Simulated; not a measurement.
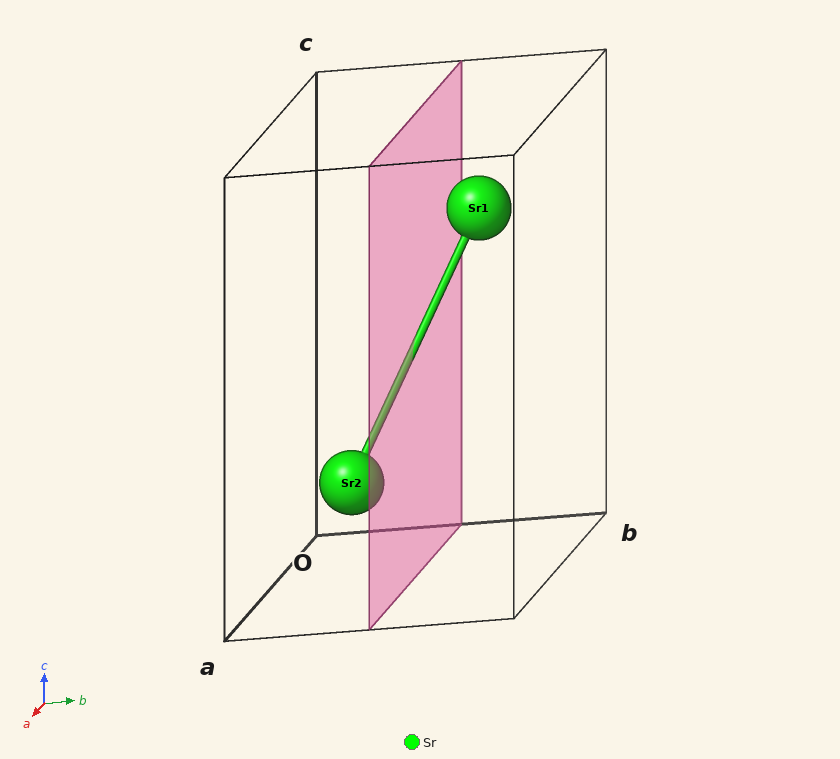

The shaded plane is a symmetry element of the crystal. Crystal: Sr, the geometry relaxed at fixed volume with the program, DFT HSE06, scalar-relativistic, plane waves, PAW; the starting structure was generated, so it need not be a known form of this composition. Symmetry computed with spglib at a tolerance of 0.002 Å; standard conventional cell.

a = 4.268 Å, b = 4.268 Å, c = 7.220 Å, α = 90.00°, β = 90.00°, γ = 120.00°.

```csv
atom,x,y,z
Sr1,0.3333,0.6667,0.7500
Sr2,0.6667,0.3333,0.2500
```

Question: Is it a mirror or a glide plane, and what is the operation?

Answer: It is a glide plane with glide vector (1/2, 0, 1/2), parallel to (0 1 0), through (1/2, 1/2, 1/2): x, y, z → x−y+1, −y+1, z+1/2.

Question: Onto which atom does it carry each atom (up to whole multiples of a, b and c)?

Answer: Sr1 → Sr2, Sr2 → Sr1.

Question: What is the crystal's space group?

Answer: P6_3/mmc, No. 194.

The HSE06 fixed-volume relaxation behind this (2 atoms in its input) took 52 s of wall time on 4 threads (processor not recorded). The program was a development build.
